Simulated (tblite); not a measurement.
# C5H10SSi: geometry relaxation (part 1 of 4)

- system: C5H10SSi, SMILES C=CCC(=C)S[SiH3]
- method: GFN2-xTB geometry optimisation, gas phase (tblite 0.8.0)

It belongs to a series of runs on one base structure; here: H on C replaced by vinyl.

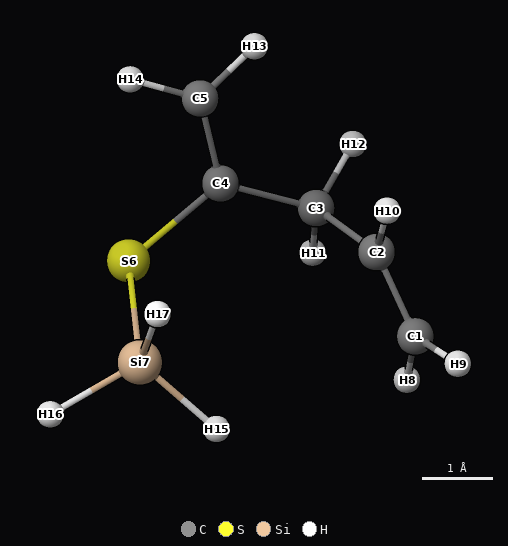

*The structure as given in the input (ball-and-stick view, seen at a tilt; atoms are numbered from 1 in the order of the input).*

Bond lengths as drawn: C–C 1.33 to 1.51 Å, C–H 1.08 to 1.11 Å, C–S 1.74 Å, H–Si 1.48 to 1.49 Å and S–Si 2.15 Å.

**Summary**

- outcome: converged
- total energy: −564.4662 eV
- hardware: 1 CPU thread, shared host
- wall time: 0.89 s
- peak memory: 0.18 GiB

**Input**
```
{"job": {"kind": "relax", "xc": "GFN2-xTB", "basis": "xTB"}, "charge": 0, "multiplicity": 1}
C     -0.654400     1.787600    -1.522400
C     -1.131700     0.777200    -0.793800
C     -0.743200    -0.673300    -0.992000
C     -0.149700    -1.293800     0.234400
C     -0.907300    -1.937200     1.160700
S      1.580600    -1.353100     0.416400
Si     2.140100     0.591800     1.156500
H      0.048300     1.638000    -2.328100
H     -0.975800     2.806600    -1.323600
H     -1.843000     0.980900     0.016300
H     -0.074600    -0.782700    -1.850700
H     -1.667600    -1.217100    -1.275100
H     -1.991800    -1.972200     1.067500
H     -0.470400    -2.437900     2.011800
H      2.110700     1.581800     0.051300
H      3.516600     0.516400     1.716200
H      1.206300     0.998900     2.244600
```

The first line tells a small driver script what to run in tblite; the rest is the geometry in Å.

Command:
```bash
OMP_NUM_THREADS=1 python <driver script> task.json out
```

**Output**
```
step      E/eV     max force
  0    -564.27401    2.548
  1    -564.35428    1.690
  2    -564.39390    0.349
  3    -564.40417    0.261
  4    -564.41140    0.208
  5    -564.41662    0.196
  6    -564.42104    0.188
  7    -564.42537    0.171
  8    -564.43018    0.177
  9    -564.43369    0.138
 10    -564.43622    0.131
 11    -564.43824    0.109
 12    -564.44033    0.153
 13    -564.44254    0.150
 14    -564.44436    0.094
 15    -564.44543    0.066
 16    -564.44616    0.083
 17    -564.44698    0.072
 18    -564.44795    0.089
 19    -564.44887    0.082
 20    -564.44961    0.064
 21    -564.45034    0.074
 22    -564.45124    0.069
 23    -564.45224    0.080
 24    -564.45313    0.067
 25    -564.45393    0.057
 26    -564.45481    0.072
 27    -564.45584    0.079
 28    -564.45677    0.079
 29    -564.45740    0.070
 30    -564.45785    0.050
 31    -564.45827    0.054
 32    -564.45865    0.050
 33    -564.45896    0.049
 34    -564.45922    0.053
 35    -564.45951    0.044
 36    -564.45980    0.041
 37    -564.46001    0.038
 38    -564.46014    0.032
 39    -564.46024    0.024
 40    -564.46034    0.026
 41    -564.46042    0.018
 42    -564.46045    0.011
 43    -564.46047    0.010
 44    -564.46049    0.013
 45    -564.46051    0.016
 46    -564.46055    0.014
 47    -564.46057    0.011
 48    -564.46059    0.012
 49    -564.46060    0.012
 50    -564.46063    0.013
 51    -564.46066    0.015
 52    -564.46071    0.020
 53    -564.46078    0.023
 54    -564.46090    0.034
 55    -564.46108    0.044
 56    -564.46129    0.042
 57    -564.46148    0.033
 58    -564.46162    0.028
 59    -564.46176    0.032
 60    -564.46193    0.043
 61    -564.46212    0.040
 62    -564.46232    0.032
 63    -564.46249    0.034
 64    -564.46263    0.028
 65    -564.46275    0.030
 66    -564.46285    0.023
 67    -564.46293    0.020
 68    -564.46299    0.020
 69    -564.46303    0.016
 70    -564.46309    0.023
 71    -564.46316    0.021
 72    -564.46324    0.020
 73    -564.46329    0.016
 74    -564.46333    0.016
 75    -564.46337    0.015
 76    -564.46343    0.016
 77    -564.46350    0.018
 78    -564.46357    0.022
 79    -564.46362    0.023
 80    -564.46366    0.020
 81    -564.46371    0.018
 82    -564.46378    0.022
 83    -564.46384    0.017
 84    -564.46389    0.017
 85    -564.46394    0.020
 86    -564.46402    0.025
 87    -564.46414    0.029
 88    -564.46425    0.025
 89    -564.46433    0.024
 90    -564.46439    0.022
 91    -564.46444    0.024
 92    -564.46450    0.021
 93    -564.46459    0.019
 94    -564.46465    0.021
 95    -564.46468    0.020
 96    -564.46474    0.018
 97    -564.46481    0.016
 98    -564.46488    0.016
 99    -564.46495    0.016
100    -564.46502    0.023
101    -564.46511    0.026
102    -564.46521    0.022
103    -564.46531    0.024
104    -564.46543    0.027
105    -564.46559    0.030
106    -564.46578    0.027
107    -564.46593    0.022
108    -564.46602    0.020
109    -564.46608    0.016
110    -564.46612    0.014
111    -564.46616    0.015
112    -564.46619    0.015
113    -564.46622    0.010
```

**Trajectory as extended XYZ (Å, eV, eV/Å), 48 of the 114 frames kept, from step=0 to step=113**
```
17
Properties=species:S:1:pos:R:3:forces:R:3 step=0 energy=-564.27401
C    -0.6544    1.7876   -1.5224   -0.4220  -0.3780   0.5790
C    -1.1317    0.7772   -0.7938    0.3810   0.4010  -0.1740
C    -0.7432   -0.6733   -0.9920   -0.6350   0.2590  -0.4410
C    -0.1497   -1.2938    0.2344   -1.9310  -1.0200   1.3120
C    -0.9073   -1.9372    1.1607    0.5260   0.7960  -1.1130
S     1.5806   -1.3531    0.4164    1.1240   0.1140   0.0340
Si    2.1401    0.5918    1.1565    0.0940   0.6800   0.3120
H     0.0483    1.6380   -2.3281   -0.0720   0.0140   0.0850
H    -0.9758    2.8066   -1.3236    0.1450  -0.2840  -0.1490
H    -1.8430    0.9809    0.0163    0.3340  -0.2040  -0.3430
H    -0.0746   -0.7827   -1.8507    0.1780   0.1770   0.1930
H    -1.6676   -1.2171   -1.2751    0.2720   0.1040   0.3030
H    -1.9918   -1.9722    1.0675    0.4020  -0.0220   0.0080
H    -0.4704   -2.4379    2.0118   -0.0290   0.1810  -0.1290
H     2.1107    1.5818    0.0513   -0.0520  -0.3570   0.3020
H     3.5166    0.5164    1.7162   -0.5620  -0.2170  -0.3100
H     1.2063    0.9989    2.2446    0.2480  -0.2430  -0.4690
17
Properties=species:S:1:pos:R:3:forces:R:3 step=2 energy=-564.39390
C    -0.6599    1.7845   -1.5146    0.0440  -0.1090   0.0090
C    -1.1252    0.7793   -0.7929    0.1330  -0.0280  -0.0100
C    -0.7567   -0.6668   -0.9991    0.0410   0.0500   0.0510
C    -0.1811   -1.3053    0.2457    0.0490   0.0400  -0.1690
C    -0.9088   -1.9314    1.1538   -0.0280  -0.0050   0.0660
S     1.6060   -1.3485    0.4173    0.1140   0.2510   0.0060
Si    2.1421    0.6085    1.1640   -0.0110   0.1800   0.0520
H     0.0447    1.6385   -2.3238   -0.1140   0.0010   0.1310
H    -0.9721    2.7993   -1.3273    0.0370  -0.0280  -0.0400
H    -1.8340    0.9753    0.0073    0.1140  -0.1200  -0.0690
H    -0.0696   -0.7780   -1.8445    0.1020   0.1360   0.2190
H    -1.6628   -1.2150   -1.2680   -0.1200  -0.0270   0.0830
H    -1.9807   -1.9727    1.0676   -0.0830  -0.0440   0.0010
H    -0.4724   -2.4308    2.0052   -0.0060   0.1450  -0.0780
H     2.1091    1.5725    0.0591   -0.0520  -0.1390   0.1060
H     3.5018    0.5103    1.7080   -0.2480  -0.1810  -0.1650
H     1.2124    0.9924    2.2324    0.0290  -0.1220  -0.1940
17
Properties=species:S:1:pos:R:3:forces:R:3 step=5 energy=-564.41662
C    -0.6585    1.7799   -1.5109    0.0660   0.1020  -0.0540
C    -1.1145    0.7756   -0.7912   -0.0620  -0.1030   0.1220
C    -0.7572   -0.6663   -0.9962    0.0340  -0.0530  -0.0040
C    -0.1792   -1.3053    0.2391    0.0060  -0.0330   0.1500
C    -0.9114   -1.9266    1.1514    0.0690   0.0830  -0.1050
S     1.6156   -1.3249    0.4168   -0.1020   0.0360  -0.0620
Si    2.1390    0.6219    1.1663   -0.0850  -0.0590  -0.0660
H     0.0389    1.6369   -2.3170    0.0660  -0.0430  -0.0660
H    -0.9683    2.7951   -1.3311   -0.0040   0.0110   0.0170
H    -1.8239    0.9638    0.0029   -0.0060  -0.0420   0.0910
H    -0.0575   -0.7652   -1.8259    0.0960   0.0300   0.0040
H    -1.6699   -1.2146   -1.2589    0.0320   0.0430   0.0310
H    -1.9854   -1.9769    1.0675    0.0130  -0.0180  -0.0230
H    -0.4711   -2.4177    2.0008    0.0260   0.0720   0.0320
H     2.1035    1.5633    0.0652   -0.0480   0.1200  -0.1260
H     3.4826    0.4909    1.6934    0.0790  -0.1530  -0.0190
H     1.2104    0.9821    2.2177   -0.1800   0.0060   0.0780
17
Properties=species:S:1:pos:R:3:forces:R:3 step=7 energy=-564.42537
C    -0.6554    1.7786   -1.5089    0.0320  -0.0110  -0.0110
C    -1.1103    0.7721   -0.7866   -0.0290   0.0220   0.0410
C    -0.7537   -0.6702   -0.9938    0.0350   0.0770  -0.0190
C    -0.1737   -1.3043    0.2411   -0.1060   0.0660  -0.0200
C    -0.9108   -1.9212    1.1474   -0.0500  -0.0760   0.1440
S     1.6120   -1.3109    0.4120    0.0150  -0.1500  -0.0810
Si    2.1315    0.6246    1.1628   -0.0370   0.0750   0.0100
H     0.0409    1.6331   -2.3185    0.0180  -0.0280  -0.0040
H    -0.9669    2.7948   -1.3316    0.0100  -0.0270   0.0180
H    -1.8202    0.9553    0.0083    0.0020  -0.0100   0.0830
H    -0.0449   -0.7568   -1.8161    0.0410  -0.0360  -0.0540
H    -1.6718   -1.2119   -1.2527    0.1010   0.0210  -0.0140
H    -1.9872   -1.9803    1.0658    0.1190   0.0080  -0.0440
H    -0.4686   -2.4059    2.0010   -0.0030   0.0660   0.0250
H     2.0973    1.5671    0.0595   -0.0390   0.1050  -0.0740
H     3.4782    0.4704    1.6846    0.0120  -0.1110  -0.0330
H     1.1967    0.9773    2.2157   -0.1200   0.0070   0.0320
17
Properties=species:S:1:pos:R:3:forces:R:3 step=10 energy=-564.43622
C    -0.6494    1.7747   -1.5054   -0.0100   0.0150   0.0080
C    -1.1063    0.7725   -0.7779    0.0040   0.0190   0.0020
C    -0.7451   -0.6660   -0.9929    0.0120   0.0430  -0.0030
C    -0.1770   -1.2985    0.2443    0.0360  -0.0110  -0.0130
C    -0.9104   -1.9175    1.1522    0.0420   0.0270   0.0210
S     1.6088   -1.3075    0.3974    0.0260  -0.0230   0.0130
Si    2.1174    0.6362    1.1582   -0.0200  -0.0110  -0.0270
H     0.0444    1.6244   -2.3191   -0.0370  -0.0190   0.0630
H    -0.9628    2.7907   -1.3304    0.0300  -0.0060   0.0060
H    -1.8136    0.9437    0.0246    0.0500   0.0420   0.0040
H    -0.0252   -0.7499   -1.8084   -0.0500  -0.0360  -0.0210
H    -1.6624   -1.2064   -1.2486    0.0610  -0.0140  -0.1040
H    -1.9810   -1.9844    1.0588   -0.0300   0.0000   0.0040
H    -0.4641   -2.3848    2.0091    0.0120  -0.0150   0.1010
H     2.0841    1.5829    0.0468   -0.0250   0.0030   0.0860
H     3.4696    0.4307    1.6675   -0.1200  -0.0040  -0.0530
H     1.1662    0.9712    2.2138    0.0190  -0.0100  -0.0880
17
Properties=species:S:1:pos:R:3:forces:R:3 step=12 energy=-564.44033
C    -0.6482    1.7744   -1.5032   -0.0230   0.0210   0.0310
C    -1.1048    0.7745   -0.7743    0.0170  -0.0240   0.0070
C    -0.7410   -0.6606   -0.9932    0.0040  -0.0950   0.0180
C    -0.1771   -1.2970    0.2446    0.0730  -0.0670   0.0580
C    -0.9078   -1.9150    1.1575    0.0410   0.0540  -0.0420
S     1.6105   -1.3100    0.3925   -0.0130   0.0550   0.0370
Si    2.1101    0.6399    1.1543   -0.0620  -0.1190  -0.0740
H     0.0432    1.6194   -2.3145    0.0160  -0.0190  -0.0110
H    -0.9589    2.7887   -1.3292    0.0090   0.0770   0.0150
H    -1.8072    0.9432    0.0316    0.0240   0.0510   0.0170
H    -0.0219   -0.7508   -1.8083   -0.0180   0.0130  -0.0130
H    -1.6527   -1.2054   -1.2559   -0.0020  -0.0130  -0.0870
H    -1.9790   -1.9856    1.0565    0.0120   0.0070   0.0450
H    -0.4618   -2.3776    2.0200   -0.0200   0.0160   0.0130
H     2.0769    1.5901    0.0486   -0.0230   0.0210   0.0560
H     3.4571    0.4155    1.6569   -0.0380   0.0210  -0.0110
H     1.1556    0.9684    2.2063    0.0020   0.0000  -0.0560
17
Properties=species:S:1:pos:R:3:forces:R:3 step=14 energy=-564.44436
C    -0.6480    1.7754   -1.4993    0.0030   0.0000   0.0210
C    -1.1020    0.7748   -0.7698    0.0260  -0.0360   0.0180
C    -0.7361   -0.6606   -0.9923   -0.0100  -0.0930   0.0000
C    -0.1722   -1.2988    0.2463    0.0010  -0.0500   0.0040
C    -0.9033   -1.9103    1.1630   -0.0090   0.0050  -0.0060
S     1.6121   -1.3109    0.3896    0.0010  -0.0180   0.0050
Si    2.0982    0.6363    1.1454   -0.0370  -0.0680  -0.0400
H     0.0423    1.6130   -2.3097    0.0200   0.0090  -0.0370
H    -0.9537    2.7918   -1.3267    0.0070   0.0540   0.0170
H    -1.7984    0.9465    0.0404    0.0090   0.0210   0.0200
H    -0.0198   -0.7511   -1.8094    0.0380   0.0480   0.0030
H    -1.6425   -1.2056   -1.2704   -0.0470  -0.0210  -0.0170
H    -1.9753   -1.9859    1.0572    0.0540   0.0270   0.0600
H    -0.4611   -2.3686    2.0323   -0.0330   0.0420  -0.0570
H     2.0675    1.5995    0.0548   -0.0240   0.0420  -0.0050
H     3.4407    0.4011    1.6448    0.0370   0.0350   0.0230
H     1.1446    0.9654    2.1939   -0.0360   0.0040  -0.0080
17
Properties=species:S:1:pos:R:3:forces:R:3 step=17 energy=-564.44698
C    -0.6467    1.7755   -1.4954    0.0260  -0.0170  -0.0010
C    -1.0976    0.7720   -0.7656    0.0070   0.0070   0.0000
C    -0.7345   -0.6672   -0.9930   -0.0100   0.0500  -0.0310
C    -0.1697   -1.3047    0.2450   -0.0180  -0.0120  -0.0610
C    -0.9013   -1.9072    1.1654   -0.0040  -0.0040  -0.0010
S     1.6133   -1.3161    0.3876    0.0060  -0.0670  -0.0270
Si    2.0895    0.6299    1.1376    0.0250   0.0420   0.0210
H     0.0423    1.6112   -2.3095   -0.0240   0.0280   0.0090
H    -0.9493    2.7962   -1.3234    0.0270  -0.0620   0.0180
H    -1.7916    0.9499    0.0468    0.0290  -0.0230   0.0010
H    -0.0148   -0.7464   -1.8092    0.0180   0.0160   0.0140
H    -1.6416   -1.2085   -1.2799   -0.0040  -0.0090   0.0160
H    -1.9705   -1.9826    1.0642   -0.0540   0.0340   0.0290
H    -0.4628   -2.3603    2.0354    0.0300  -0.0050   0.0280
H     2.0594    1.6085    0.0583   -0.0220  -0.0030   0.0010
H     3.4342    0.3981    1.6402   -0.0100   0.0430   0.0050
H     1.1347    0.9636    2.1854   -0.0230  -0.0170  -0.0200
17
Properties=species:S:1:pos:R:3:forces:R:3 step=19 energy=-564.44887
C    -0.6431    1.7738   -1.4916    0.0190  -0.0120  -0.0050
C    -1.0927    0.7697   -0.7618   -0.0160   0.0120  -0.0180
C    -0.7344   -0.6700   -0.9965    0.0160   0.0520  -0.0060
C    -0.1699   -1.3120    0.2390    0.0000  -0.0040  -0.0020
C    -0.9005   -1.9047    1.1668    0.0000   0.0080  -0.0130
S     1.6149   -1.3264    0.3832   -0.0160   0.0240  -0.0190
Si    2.0836    0.6273    1.1323    0.0080   0.0090   0.0070
H     0.0409    1.6126   -2.3097   -0.0080   0.0090  -0.0040
H    -0.9429    2.7950   -1.3186    0.0200  -0.0560   0.0360
H    -1.7830    0.9503    0.0528    0.0230  -0.0380   0.0120
H    -0.0076   -0.7397   -1.8073   -0.0210  -0.0170  -0.0120
H    -1.6420   -1.2117   -1.2859    0.0450   0.0260   0.0050
H    -1.9702   -1.9761    1.0738   -0.0720   0.0370   0.0100
H    -0.4618   -2.3526    2.0390    0.0490  -0.0180   0.0310
H     2.0500    1.6165    0.0606   -0.0160  -0.0410   0.0050
H     3.4288    0.3997    1.6373   -0.0250   0.0430   0.0000
H     1.1231    0.9604    2.1766   -0.0080  -0.0340  -0.0280
17
Properties=species:S:1:pos:R:3:forces:R:3 step=22 energy=-564.45124
C    -0.6365    1.7703   -1.4875   -0.0070   0.0080   0.0000
C    -1.0883    0.7674   -0.7590    0.0140  -0.0220   0.0030
C    -0.7313   -0.6689   -1.0004    0.0250  -0.0550   0.0260
C    -0.1707   -1.3201    0.2329   -0.0080   0.0350   0.0590
C    -0.9010   -1.9014    1.1692   -0.0190   0.0070   0.0220
S     1.6150   -1.3345    0.3750   -0.0090   0.0600  -0.0060
Si    2.0757    0.6242    1.1259   -0.0330  -0.0350  -0.0140
H     0.0391    1.6143   -2.3115    0.0230  -0.0220  -0.0300
H    -0.9326    2.7882   -1.3068   -0.0030   0.0480   0.0420
H    -1.7694    0.9456    0.0628    0.0010  -0.0200   0.0160
H    -0.0016   -0.7341   -1.8080   -0.0130  -0.0250  -0.0350
H    -1.6359   -1.2116   -1.2936    0.0090   0.0210  -0.0170
H    -1.9758   -1.9625    1.0871    0.0530   0.0310   0.0110
H    -0.4554   -2.3439    2.0449   -0.0150   0.0110  -0.0650
H     2.0360    1.6208    0.0634   -0.0070  -0.0350  -0.0320
H     3.4192    0.4070    1.6336    0.0110   0.0280   0.0140
H     1.1065    0.9513    2.1620   -0.0230  -0.0350   0.0060
```

Hardware used: one thread of Arm Neoverse V1. The machine was shared with other jobs.
